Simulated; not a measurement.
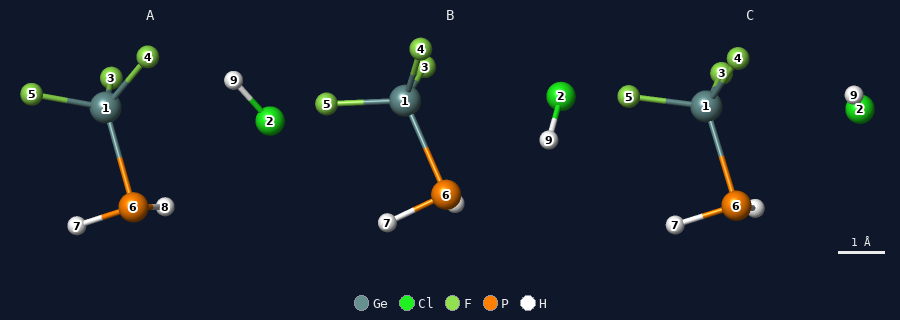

3 geometries from one relaxation of GePH3ClF3, in shuffled order. A ball-and-stick model, seen face on.

The run was meant to prepare an end point of a later path (reaction) calculation, from a guessed geometry; whether the relaxed structure still is that end point isn't judged here.

Level of theory: RKS PBE0/def2-SVP. Settings: no spin polarisation; force threshold 0.03 eV/Å; at most 50 steps.

Order the frames from highest to lowest energy.

Answer. B, C, A. They are steps 0, 12, 22, at +19.6 kJ/mol, +8.50 kJ/mol relative to the last. The atom that moves furthest after the best rigid fit is H9 (1.35 Å). By element the largest moves are H 1.35 Å, Cl 0.68 Å, F 0.67 Å, P 0.39 Å, Ge 0.15 Å. Among the contacts that change: Ge1–Cl2 3.422 → 3.643 Å, Cl2–H9 1.332 → 1.295 Å, Ge1–F4 1.717 → 1.739 Å, Ge1–P6 2.278 → 2.288 Å. Bond angles that change, for instance: F3–Ge1–F4 106.9° → 103.5°, Ge1–P6–H7 92.0° → 89.4°. Among other motions, groups turn about Ge1–P6 by about 40°. The energy falls by 19.6 kJ/mol in 19 accepted moves (22 points after the start). The largest force component goes from 1.1 to 0.016 eV/Å. The line search rejected the trial steps at points 3, 7, 20 of the run, counted from 0. The run took 61 s on 4 threads of Arm Neoverse V1, on a shared host, peak memory 0.36 GiB.

Limits of the set-up: the start holds two separate molecules, 2.6 Å apart at their closest, whose relative position is a soft coordinate and is computed without a dispersion correction.
